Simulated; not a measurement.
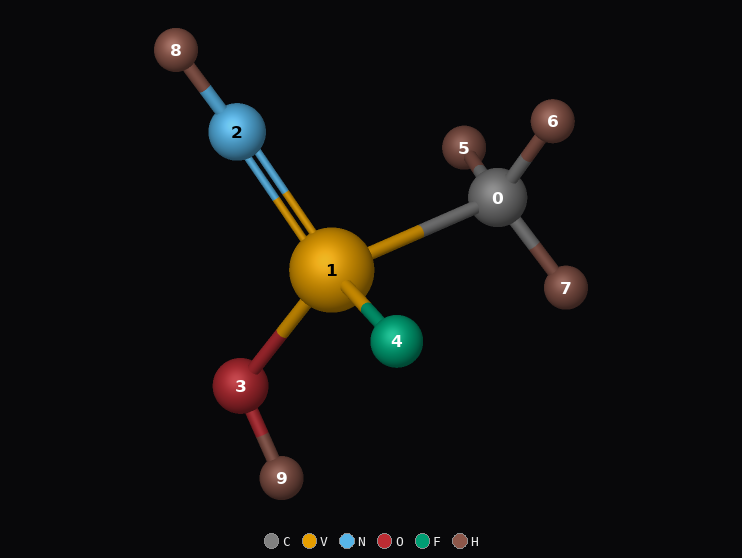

Starting geometry of the run. Atoms are numbered from 0, in the order of the input.

Input file:

```yaml
crystal:
  periodic: [false, false, false]
  atoms:
    - {symbol: C, position_ang: [-1.286714, -0.160687, -0.386138]}
    - {symbol: V, position_ang: [0.556213, 0.327714, 0.237290]}
    - {symbol: N, position_ang: [0.771169, -0.638608, 1.498293]}
    - {symbol: O, position_ang: [1.672116, -0.185106, -1.039412]}
    - {symbol: F, position_ang: [0.528392, 2.025316, 0.622084]}
    - {symbol: H, position_ang: [-1.352228, -1.224855, -0.610895]}
    - {symbol: H, position_ang: [-1.991711, 0.095664, 0.407950]}
    - {symbol: H, position_ang: [-1.493213, 0.435899, -1.280805]}
    - {symbol: H, position_ang: [0.963323, -1.113441, 2.369840]}
    - {symbol: H, position_ang: [1.715754, 0.386805, -1.815307]}
basis:
  gaussian: {orbitals: def2-SVP}
hamiltonian: {xc: {name: r2SCAN}}
md: {timestep: 0.5 fs, n_steps: 20, ensemble: nve, temperature: 500, initial_velocities: maxwell_boltzmann, seed: 577}
```

It was started with:

```sh
dft run in.yaml --threads 4 --pin off --events-out ev --progress --plain --max-ram 10444MiB
```

Output (its end):

```
mean field -33049.70904441 eV, -1214.5544054847 hartree, gradient 9.7e-6 eV, S^2 0.000000; 1 other end points of the search recorded, 0 dependent functions left out
the calculation of the forces begins
reference -33049.70908013 eV, -1214.5544067975 hartree; 29, 29 occupied and 83, 83 virtual orbitals, 1293 factors
md step    20: t =    10.00 fs  T =   358.5 K  F+E_penalty+E_count = -33049.70904441 eV  E_kin = 0.370688 eV  conserved = -33049.33835648 eV  (34 SCF iters)
Total energy: -33049.70908013 eV, -1214.5544067975 hartree
Atom 0 at    -1.274116    -0.162085    -0.366299 Å, force    -0.400881    -1.051113    -0.426383 eV/Å
Atom 1 at     0.559328     0.319117     0.223042 Å, force    -0.789014     0.963859     0.115995 eV/Å
Atom 2 at     0.754558    -0.615076     1.495404 Å, force     0.516101    -0.784668     1.119513 eV/Å
Atom 3 at     1.664020    -0.178261    -1.027172 Å, force     0.836737     0.557226    -0.897017 eV/Å
Atom 4 at     0.525379     2.018597     0.627074 Å, force     0.110397    -0.307013    -0.109094 eV/Å
Atom 5 at    -1.593777    -1.225321    -0.415147 Å, force     0.594841     0.149352    -0.178951 eV/Å
Atom 6 at    -1.961572     0.231034     0.359045 Å, force    -0.490397     0.758491     0.920921 eV/Å
Atom 7 at    -1.492721     0.320973    -1.319765 Å, force     0.056315     0.206829    -0.479424 eV/Å
Atom 8 at     1.086599    -1.194099     2.281325 Å, force    -0.234940     0.201853    -0.321805 eV/Å
Atom 9 at     1.911994     0.589622    -1.599215 Å, force    -0.199160    -0.694814     0.256244 eV/Å
Dipole moment:     0.074497    -0.070959    -0.100217 e Å
```

The run converged.

Time and hardware: the calculation behind this (10 atoms in its input) took 30 s on 4 threads of Intel Xeon Platinum 8581C. The host was shared, so the time is rough. The program was a development build.
